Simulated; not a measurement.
# CdCl2: an energy map over bond length Cl1–Cd2 and bond length Cd2–Cl3

Aim: map the energy of CdCl2, SMILES [Cl][Cd][Cl] over two coordinates, and find its wells, ridges and stiffness.

The runs use an electronic-structure code; RKS PBE0-D4/def2-TZVP.

### Step 1. The system as given

SMILES `[Cl][Cd][Cl]`, 3 atoms, charge 0, spin multiplicity 1.

Atoms are counted from 1 here; the program's logs count them from 0.

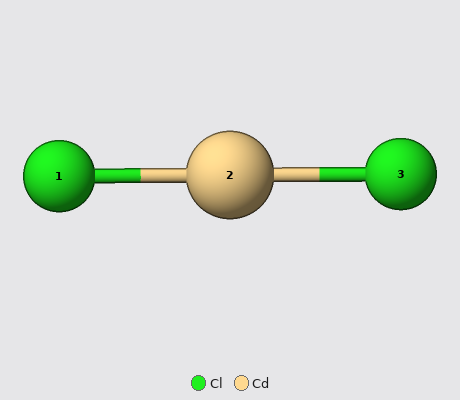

The starting geometry (chlorine green, cadmium orange); atoms are numbered from 1 in the order of the file.

Coordinates:

| atom | x (Å) | y (Å) | z (Å) |
| --- | --- | --- | --- |
| Cl1 | 1.5442 | 1.3429 | 0.9838 |
| Cd2 | -0.0043 | -0.0208 | -0.0047 |
| Cl3 | -1.5508 | -1.3869 | -0.9924 |

### Step 2. The minimum at this level

Contents of input.yaml:

```yaml
crystal:
  periodic: [false, false, false]
  atoms:
    - { symbol: Cl, position_ang: [1.544175, 1.342862, 0.983841] }
    - { symbol: Cd, position_ang: [-0.004265, -0.020805, -0.004656] }
    - { symbol: Cl, position_ang: [-1.550809, -1.386857, -0.992385] }
basis:
  gaussian: { orbitals: def2-TZVP }
hamiltonian:
  xc: pbe0
  dispersion: d4
output:
  forces: true
relax:
  f_tol: 0.003
  max_steps: 120
```

Command:

```bash
$ dft run input.yaml --threads 1 --pin off --max-ram 2560MiB --backend cpu --events-out ev --progress --plain --runs-dir out
```

Output, shortened:

```text
Warning: RAYON_NUM_THREADS=1 ignored (pool sized by the plan → 1); use --threads N
[...]
Functional definition: PBE0
[...]
956 factors; their error is unknown
[...]
mean field -29605.48727451 eV, -1087.9815900181 hartree, gradient 3.2e-5 eV, S^2 0.000000; 0 other end points of the search recorded, 0 dependent functions left out
[...]
reference -29605.48730207 eV, -1087.9815910309 hartree; 27, 27 occupied and 87, 87 virtual orbitals, 956 factors
relax step   1: F+E_penalty+E_count = -29605.55055482 eV  Δ(F+E_penalty+E_count) = +0.000e0 eV  max|allowed force component| = 2.169e-1 eV/Å  Δτ_max = 0.0000 Å  (26 SCF iters, accepted)
[...]
relax step   2: F+E_penalty+E_count = -29605.55821150 eV  Δ(F+E_penalty+E_count) = -7.657e-3 eV  max|allowed force component| = 6.714e-3 eV/Å  Δτ_max = 0.0230 Å  (29 SCF iters, accepted)
[...]
relax step   3: F+E_penalty+E_count = -29605.55821823 eV  Δ(F+E_penalty+E_count) = -6.724e-6 eV  max|allowed force component| = 4.210e-4 eV/Å  Δτ_max = 0.0007 Å  (31 SCF iters, accepted)
956 factors; their error is unknown
mean field -29605.49447771 eV, -1087.9818547310 hartree, gradient 1.5e-5 eV, S^2 0.000000; 1 other end points of the search recorded, 0 dependent functions left out
[...]
reference -29605.49450522 eV, -1087.9818557418 hartree; 27, 27 occupied and 87, 87 virtual orbitals, 956 factors
Total energy: -29605.55824573 eV, -1087.9841981626 hartree
Atom 0 at     1.527942     1.329035     0.973529 Å, force    -0.000035     0.000312     0.000015 eV/Å
Atom 1 at    -0.003795    -0.021371    -0.004463 Å, force     0.000299    -0.000421     0.000116 eV/Å
Atom 2 at    -1.535046    -1.372464    -0.982266 Å, force    -0.000265     0.000109    -0.000132 eV/Å
Dipole moment:    -0.000177     0.000250    -0.000069 e Å
```

Run time: 16 s. Hardware: 1 thread of Arm Neoverse V1, shared host; peak memory 0.22 GiB.

Along the way:

```
step  energy from step 1 (eV)  largest force component (eV/Å)
   1                   0.0000                          0.2169
   2                  -0.0077                          0.0067
   3                  -0.0077                          0.0004
```

Distances of close pairs at the start and the end, largest changes first:

```csv
bond,before (Å),after (Å),change (Å)
Cl1–Cd2,2.288,2.264,-0.024
Cd2–Cl3,2.288,2.264,-0.024
```

### Step 3. Setting up the map

- bond length Cl1–Cd2: 13 values from 1.857 to 3.396 Å
- bond length Cd2–Cl3: 13 values from 1.947 to 3.170 Å

Nothing else is relaxed (all other coordinates rigid). Energies count from the relaxed molecule at the same level.

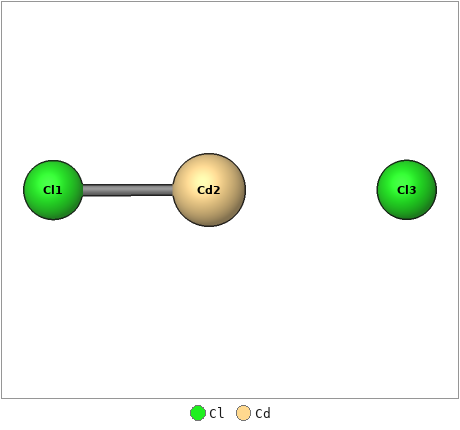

The geometry at bond length Cl1–Cd2 = 2.498 Å, bond length Cd2–Cl3 = 3.170 Å.

Below, 3 of the grid's runs; all are launched alike.

### Step 4. The run at bond length Cl1–Cd2 = 2.498 Å, bond length Cd2–Cl3 = 3.170 Å

Contents of input.yaml:

```yaml
crystal:
  periodic: [false, false, false]
  atoms:
    - { symbol: Cl, position_ang: [1.527942, 1.329035, 0.973529] }
    - { symbol: Cd, position_ang: [-0.162014, -0.16086, -0.105483] }
    - { symbol: Cl, position_ang: [-2.305913, -2.05252, -1.474503] }
basis:
  gaussian: { orbitals: def2-TZVP }
hamiltonian:
  xc: pbe0
  dispersion: d4
output:
  forces: true
```

Command:

```bash
$ dft run input.yaml --threads 1 --pin off --max-ram 2560MiB --backend cpu --events-out ev --progress --plain --runs-dir out
```

Output, shortened:

```text
Warning: RAYON_NUM_THREADS=1 ignored (pool sized by the plan → 1); use --threads N
[...]
Functional definition: PBE0
[...]
956 factors; their error is unknown
[...]
mean field -29603.26422989 eV, -1087.8998946351 hartree, gradient 3.9e-5 eV, S^2 0.000000; 0 other end points of the search recorded, 0 dependent functions left out
[...]
reference -29603.26425854 eV, -1087.8998956882 hartree; 27, 27 occupied and 87, 87 virtual orbitals, 956 factors
Total energy: -29603.32522200 eV, -1087.9021360541 hartree
Atom 0 at     1.527942     1.329035     0.973529 Å, force    -1.267348    -1.117181    -0.809168 eV/Å
Atom 1 at    -0.162014    -0.160860    -0.105483 Å, force    -0.278411    -0.246820    -0.177912 eV/Å
Atom 2 at    -2.305913    -2.052520    -1.474503 Å, force     1.545759     1.364001     0.987080 eV/Å
Dipole moment:     0.350656     0.309847     0.223966 e Å
```

Wall time 3.5 s (1 thread of Arm Neoverse V1, shared host); peak memory 0.2 GiB.

Energy on the map's scale: 51 kcal/mol.

### Step 5. The run at bond length Cl1–Cd2 = 2.626 Å, bond length Cd2–Cl3 = 3.170 Å

Contents of input.yaml:

```yaml
crystal:
  periodic: [false, false, false]
  atoms:
    - { symbol: Cl, position_ang: [1.527942, 1.329035, 0.973529] }
    - { symbol: Cd, position_ang: [-0.248609, -0.237203, -0.160773] }
    - { symbol: Cl, position_ang: [-2.392508, -2.128864, -1.529793] }
basis:
  gaussian: { orbitals: def2-TZVP }
hamiltonian:
  xc: pbe0
  dispersion: d4
output:
  forces: true
```

Command:

```bash
$ dft run input.yaml --threads 1 --pin off --max-ram 2560MiB --backend cpu --events-out ev --progress --plain --runs-dir out
```

Output, shortened:

```text
Warning: RAYON_NUM_THREADS=1 ignored (pool sized by the plan → 1); use --threads N
[...]
Functional definition: PBE0
[...]
956 factors; their error is unknown
[...]
mean field -29602.99129401 eV, -1087.8898644267 hartree, gradient 3.4e-5 eV, S^2 0.000000; 0 other end points of the search recorded, 0 dependent functions left out
[...]
reference -29602.99132285 eV, -1087.8898654865 hartree; 27, 27 occupied and 87, 87 virtual orbitals, 956 factors
Total energy: -29603.05691116 eV, -1087.8922758125 hartree
Atom 0 at     1.527942     1.329035     0.973529 Å, force    -1.533386    -1.351741    -0.979032 eV/Å
Atom 1 at    -0.248609    -0.237203    -0.160773 Å, force     0.008985     0.006593     0.005591 eV/Å
Atom 2 at    -2.392508    -2.128864    -1.529793 Å, force     1.524401     1.345148     0.973441 eV/Å
Dipole moment:     0.271521     0.240062     0.173437 e Å
```

Run time: 3.5 s. Hardware: 1 thread of Arm Neoverse V1, shared host; peak memory 0.2 GiB.

Energy on the map's scale: 58 kcal/mol.

### Step 6. The run at bond length Cl1–Cd2 = 2.241 Å, bond length Cd2–Cl3 = 2.253 Å

Contents of input.yaml:

```yaml
crystal:
  periodic: [false, false, false]
  atoms:
    - { symbol: Cl, position_ang: [1.527942, 1.329035, 0.973529] }
    - { symbol: Cd, position_ang: [0.011853, -0.007576, 0.005528] }
    - { symbol: Cl, position_ang: [-1.511871, -1.352027, -0.967469] }
basis:
  gaussian: { orbitals: def2-TZVP }
hamiltonian:
  xc: pbe0
  dispersion: d4
output:
  forces: true
```

Command:

```bash
$ dft run input.yaml --threads 1 --pin off --max-ram 2560MiB --backend cpu --events-out ev --progress --plain --runs-dir out
```

Output, shortened:

```text
Warning: RAYON_NUM_THREADS=1 ignored (pool sized by the plan → 1); use --threads N
[...]
Functional definition: PBE0
[...]
956 factors; their error is unknown
[...]
mean field -29605.48930216 eV, -1087.9816645329 hartree, gradient 6.5e-5 eV, S^2 0.000000; 0 other end points of the search recorded, 0 dependent functions left out
[...]
reference -29605.48932963 eV, -1087.9816655424 hartree; 27, 27 occupied and 87, 87 virtual orbitals, 956 factors
Total energy: -29605.55341231 eV, -1087.9840205376 hartree
Atom 0 at     1.527942     1.329035     0.973529 Å, force     0.234229     0.206858     0.149591 eV/Å
Atom 1 at     0.011853    -0.007576     0.005528 Å, force    -0.124917    -0.110761    -0.079827 eV/Å
Atom 2 at    -1.511871    -1.352027    -0.967469 Å, force    -0.109313    -0.096097    -0.069765 eV/Å
Dipole moment:     0.006696     0.006305     0.004319 e Å
```

Run time: 3.8 s. Hardware: 1 thread of Arm Neoverse V1, shared host; peak memory 0.21 GiB.

That is 0.11 kcal/mol from the zero.

### Step 7. All points together

169 points were computed. Energies in kcal/mol, from the relaxed molecule at the same level:

```tsv
bond length Cd2–Cl3 (Å) ↓, bond length Cl1–Cd2 (Å) →	1.857	1.985	2.113	2.241	2.370	2.498	2.626	2.755	2.883	3.011	3.140	3.268	3.396
3.170	98	66	51	46	47	51	58	65	72	79	86	92	98
3.068	92	60	45	40	41	46	52	59	67	74	81	87	93
2.966	86	54	39	34	35	40	46	54	61	68	75	82	88
2.864	80	48	33	28	29	34	40	48	55	62	69	76	82
2.762	73	41	26	22	23	28	34	42	49	57	64	70	76
2.660	67	35	20	15	17	22	28	36	43	51	58	65	71
2.558	61	29	14	10	11	16	23	30	38	45	53	59	65
2.457	56	24	9	5	6	11	18	25	33	41	48	55	61
2.355	53	21	6	1	3	8	14	22	30	38	45	52	58
2.253	52	20	5	0	2	7	13	21	29	37	44	51	57
2.151	54	22	7	3	4	9	16	24	32	40	47	54	60
2.049	63	30	15	11	12	17	24	32	40	48	55	62	69
1.947	80	47	32	27	29	34	40	48	56	64	72	79	85
```

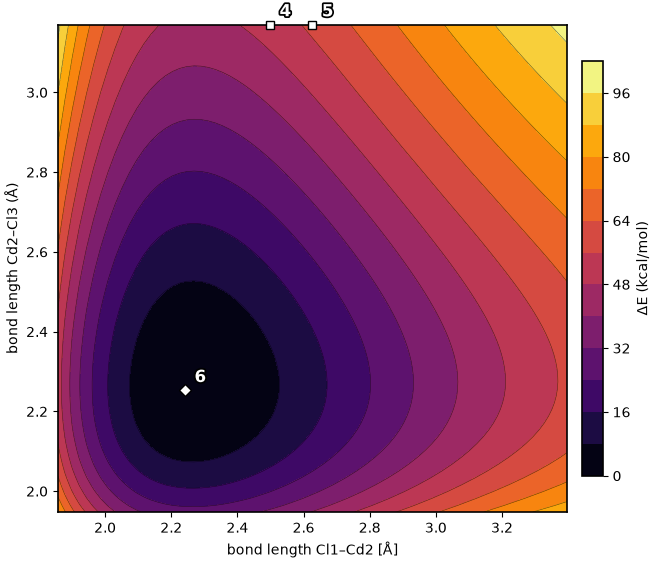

The map; numbers mark the steps of this session that print a point's run. The picture shows filled contours. Between grid points the surface is interpolated.

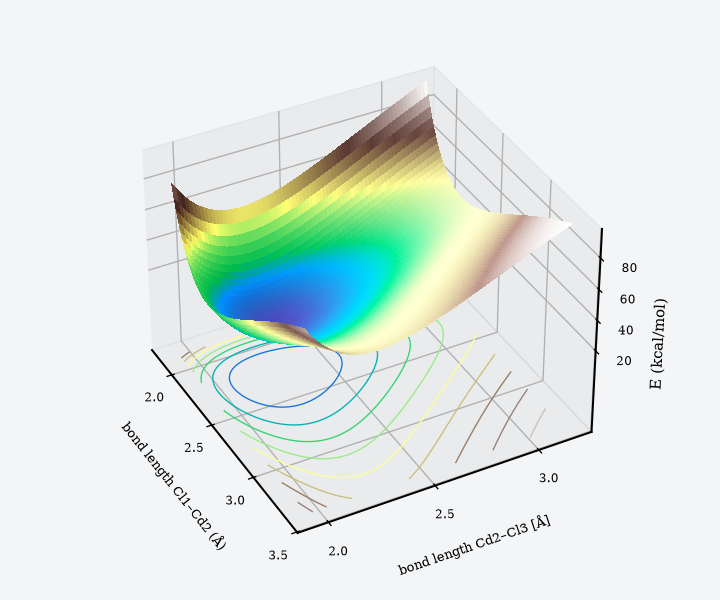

The same map in relief. The picture shows a relief with its contours projected below, the highest walls cut off. Between grid points the surface is interpolated.

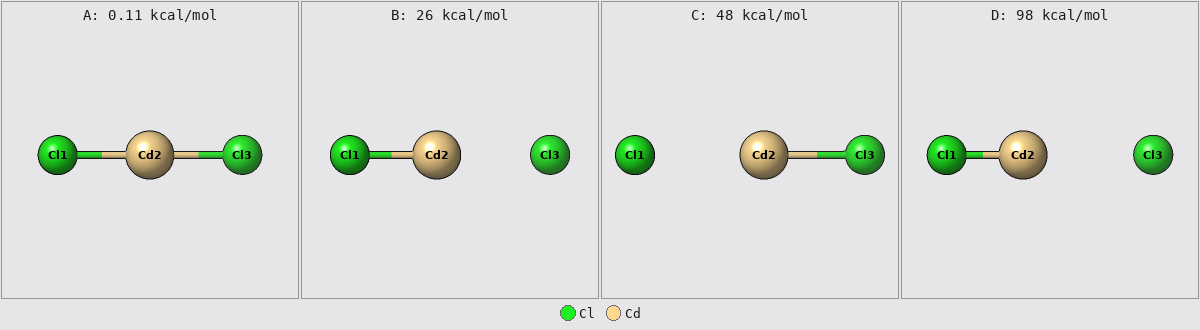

Structures on the grid, at one scale: A at bond length Cl1–Cd2 = 2.241 Å, bond length Cd2–Cl3 = 2.253 Å; B at bond length Cl1–Cd2 = 2.113 Å, bond length Cd2–Cl3 = 2.762 Å; C at bond length Cl1–Cd2 = 3.140 Å, bond length Cd2–Cl3 = 2.457 Å; D at bond length Cl1–Cd2 = 1.857 Å, bond length Cd2–Cl3 = 3.170 Å.

On the same grid, dipole moment (D):

```tsv
bond length Cd2–Cl3 (Å) ↓, bond length Cl1–Cd2 (Å) →	1.857	1.985	2.113	2.241	2.370	2.498	2.626	2.755	2.883	3.011	3.140	3.268	3.396
3.170	5.32	4.82	4.27	3.68	3.08	2.49	1.93	1.40	0.92	0.48	0.09	0.26	0.57
3.068	4.91	4.43	3.90	3.33	2.74	2.17	1.62	1.09	0.61	0.18	0.21	0.56	0.87
2.966	4.49	4.03	3.51	2.96	2.38	1.82	1.28	0.76	0.29	0.15	0.54	0.89	1.20
2.864	4.06	3.62	3.11	2.57	2.01	1.45	0.92	0.41	0.07	0.50	0.90	1.25	1.57
2.762	3.62	3.19	2.70	2.17	1.61	1.07	0.54	0.03	0.45	0.88	1.28	1.64	1.97
2.660	3.17	2.75	2.27	1.75	1.21	0.67	0.14	0.37	0.85	1.29	1.70	2.06	2.40
2.558	2.72	2.31	1.84	1.33	0.79	0.25	0.28	0.79	1.27	1.72	2.13	2.51	2.85
2.457	2.28	1.87	1.41	0.90	0.36	0.17	0.70	1.22	1.70	2.16	2.58	2.97	3.33
2.355	1.83	1.44	0.98	0.47	0.06	0.60	1.13	1.65	2.15	2.61	3.05	3.45	3.82
2.253	1.40	1.01	0.55	0.05	0.48	1.02	1.56	2.09	2.59	3.07	3.52	3.94	4.33
2.151	0.99	0.60	0.15	0.36	0.89	1.44	1.98	2.51	3.03	3.52	3.99	4.43	4.83
2.049	0.60	0.22	0.23	0.74	1.28	1.82	2.37	2.92	3.45	3.95	4.44	4.89	5.32
1.947	0.26	0.12	0.58	1.08	1.63	2.18	2.74	3.29	3.83	4.36	4.86	5.33	5.78
```

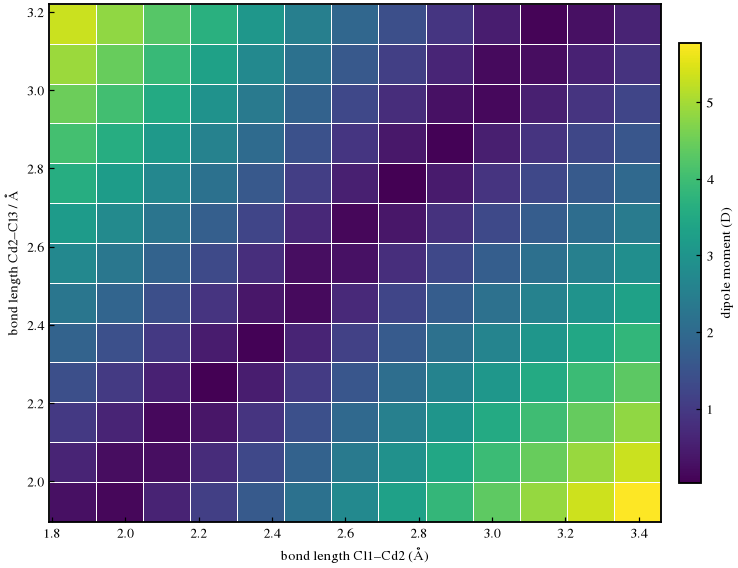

The dipole moment over the grid. The picture shows one coloured cell a grid point.

The largest force on an atom (eV/Å) at each point:

| bond length Cd2–Cl3 (Å) ↓, bond length Cl1–Cd2 (Å) → | 1.857 | 1.985 | 2.113 | 2.241 | 2.370 | 2.498 | 2.626 | 2.755 | 2.883 | 3.011 | 3.140 | 3.268 | 3.396 |
| --- | --- | --- | --- | --- | --- | --- | --- | --- | --- | --- | --- | --- | --- |
| 3.170 | 17.2 | 9.9 | 5.5 | 2.8 | 2.3 | 2.3 | 2.3 | 2.5 | 2.5 | 2.4 | 2.2 | 2.2 | 2.1 |
| 3.068 | 17.4 | 10.1 | 5.7 | 3.0 | 2.5 | 2.5 | 2.4 | 2.4 | 2.5 | 2.4 | 2.3 | 2.3 | 2.3 |
| 2.966 | 17.5 | 10.2 | 5.7 | 3.1 | 2.6 | 2.6 | 2.5 | 2.5 | 2.4 | 2.5 | 2.4 | 2.4 | 2.4 |
| 2.864 | 17.5 | 10.2 | 5.8 | 3.1 | 2.7 | 2.6 | 2.6 | 2.6 | 2.5 | 2.5 | 2.5 | 2.5 | 2.4 |
| 2.762 | 17.5 | 10.2 | 5.7 | 3.1 | 2.6 | 2.6 | 2.6 | 2.6 | 2.6 | 2.4 | 2.5 | 2.5 | 2.4 |
| 2.660 | 17.3 | 10.1 | 5.6 | 3.0 | 2.5 | 2.5 | 2.5 | 2.6 | 2.6 | 2.5 | 2.3 | 2.3 | 2.3 |
| 2.558 | 17.1 | 9.8 | 5.4 | 2.7 | 2.3 | 2.3 | 2.4 | 2.6 | 2.6 | 2.5 | 2.3 | 2.2 | 2.1 |
| 2.457 | 16.6 | 9.3 | 4.9 | 2.2 | 1.8 | 2.0 | 2.5 | 2.6 | 2.6 | 2.5 | 2.4 | 2.2 | 2.0 |
| 2.355 | 15.8 | 8.5 | 4.1 | 1.4 | 1.2 | 2.0 | 2.5 | 2.6 | 2.7 | 2.6 | 2.4 | 2.2 | 2.1 |
| 2.253 | 14.8 | 7.5 | 3.0 | 0.3 | 1.4 | 2.3 | 2.7 | 2.9 | 2.9 | 2.9 | 2.7 | 2.5 | 2.4 |
| 2.151 | 14.9 | 7.5 | 3.0 | 2.1 | 3.3 | 4.2 | 4.6 | 4.8 | 4.8 | 4.8 | 4.6 | 4.5 | 4.3 |
| 2.049 | 15.0 | 7.6 | 5.0 | 5.0 | 6.2 | 7.0 | 7.5 | 7.7 | 7.7 | 7.7 | 7.5 | 7.3 | 7.2 |
| 1.947 | 15.2 | 9.5 | 9.4 | 9.3 | 10.5 | 11.3 | 11.8 | 12.0 | 12.0 | 11.9 | 11.8 | 11.6 | 11.5 |

### Step 8. Results

```
                       quantity                                                                                                                                                                   value
                   lowest point                                                                                             bond length Cl1–Cd2 = 2.241 Å, bond length Cd2–Cl3 = 2.253 Å, 0.11 kcal/mol
         highest computed point                                                                              bond length Cl1–Cd2 = 1.857 Å, bond length Cd2–Cl3 = 3.170 Å, 98 kcal/mol above the lowest
              dipole moment (D)  0.03 at bond length Cl1–Cd2 = 2.755 Å, bond length Cd2–Cl3 = 2.762 Å to 5.78 at bond length Cl1–Cd2 = 3.396 Å, bond length Cd2–Cl3 = 1.947 Å; 0.05 at the lowest point
largest force on an atom (eV/Å)    0.3 at bond length Cl1–Cd2 = 2.241 Å, bond length Cd2–Cl3 = 2.253 Å to 17.5 at bond length Cl1–Cd2 = 1.857 Å, bond length Cd2–Cl3 = 2.864 Å; 0.3 at the lowest point
        time for the whole task                                                                                                                                         11 min on 1 thread, shared host
```

In words: The lowest computed point is at bond length Cl1–Cd2 = 2.241 Å, bond length Cd2–Cl3 = 2.253 Å, 0.11 kcal/mol from the relaxed molecule at the same level. The grid shows no other well, apart from its symmetry copies. The highest computed point, bond length Cl1–Cd2 = 1.857 Å, bond length Cd2–Cl3 = 3.170 Å, lies 98 kcal/mol above the lowest. Round the minimum the two coordinates are nearly uncoupled.
